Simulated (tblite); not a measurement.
# Frequency calculation, with input and output: C5H7BF3

The run: frequency calculation of C5H7BF3, multiplicity 2. Method and program: GFN2-xTB harmonic vibrations, gas phase (tblite 0.8.0).

It belongs to a series of runs on one base structure; here: H removed from B.

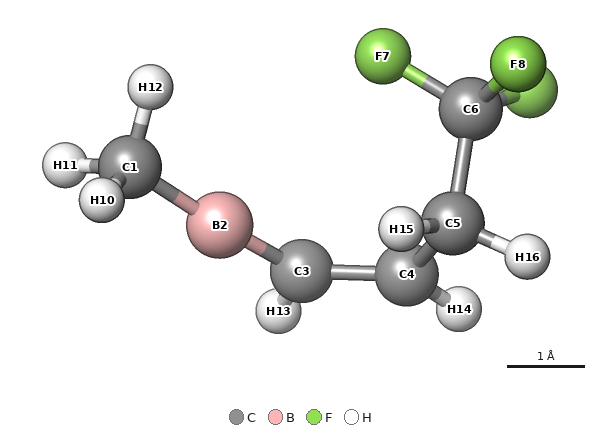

*The structure as given in the input (ball-and-stick view, seen at a tilt; atoms are numbered from 1 in the order of the input).*

**Input file**
```
{"job": {"kind": "ir", "xc": "GFN2-xTB", "basis": "xTB"}, "charge": 0, "multiplicity": 2}
C      2.487719    -1.064594    -0.453943
B      1.568403     0.158282    -0.357523
C      0.685112     1.281198    -0.439718
C     -0.568965     1.491954     0.114757
C     -1.243939     0.447341     0.943853
C     -1.953919    -0.590211     0.084261
F     -1.106296    -1.311982    -0.669314
F     -2.634401    -1.485486     0.829853
F     -2.845865    -0.050574    -0.757156
H      3.047039    -1.292062     0.454730
H      3.218985    -0.905390    -1.247823
H      1.924531    -1.957505    -0.727863
H      1.061136     2.118586    -1.024290
H     -1.126581     2.386399    -0.101052
H     -0.516693    -0.103209     1.548784
H     -2.003865     0.886198     1.593483
```

The first line tells a small driver script what to run in tblite; the rest is the geometry in Å.

Machine: 1 CPU thread, shared host.

Command:
```bash
OMP_NUM_THREADS=1 python <driver script> task.json out
```

**Log**
```
mode    cm-1     km/mol
  1      27.6      1.35
  2      45.8      2.13
  3      56.7      0.50
  4      92.3      1.03
  5     110.5      0.52
  6     163.5      0.69
  7     249.3      3.73
  8     308.6      1.13
  9     334.9      3.33
 10     390.6      2.89
 11     472.3      8.69
 12     482.1     14.27
 13     526.0     25.95
 14     543.3      8.75
 15     613.0     49.27
 16     731.5     10.71
 17     752.3     75.46
 18     792.5     45.29
 19     806.2     32.56
 20     875.2     46.08
 21     909.6     31.12
 22     999.9     76.43
 23    1033.5    292.02
 24    1050.2    123.40
 25    1164.7    139.78
 26    1172.1    120.16
 27    1212.7     23.55
 28    1241.2     54.39
 29    1276.7     11.26
 30    1365.4     20.96
 31    1396.8     48.74
 32    1427.9     12.22
 33    1442.6      7.01
 34    1456.8      3.71
 35    1552.5    103.16
 36    2949.9     14.31
 37    2973.6     32.99
 38    2983.3     19.08
 39    2987.9     18.77
 40    2988.5      6.86
 41    2998.6      5.92
 42    3117.7     23.11
```

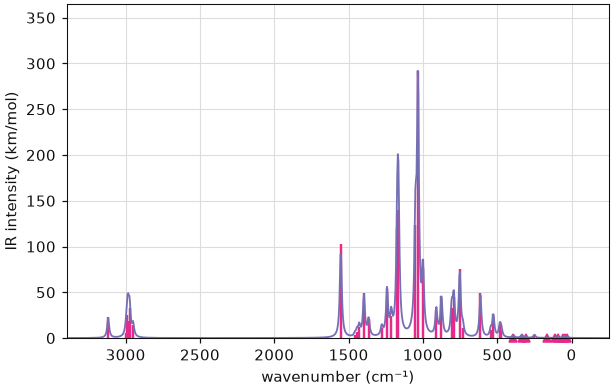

*Harmonic infrared spectrum, unscaled: sticks (degenerate modes added up, dark ones marked on the axis) with a Lorentzian envelope of 16 cm⁻¹ full width, scaled to the tallest stick.*

42 modes from 28 to 3118 cm⁻¹, none imaginary. The strongest line is at 1034 cm⁻¹ (292 km/mol).

**Results in brief**

```csv
quantity,value
outcome,converged
total energy,−805.6718 eV
zero-point energy,68.7290 kcal/mol
peak memory,0.18 GiB
```

Timing: the GFN2-xTB harmonic vibrations run behind this (16 atoms in its input) needed 0.39 s on one thread of Arm Neoverse V2. The machine was shared with other jobs.
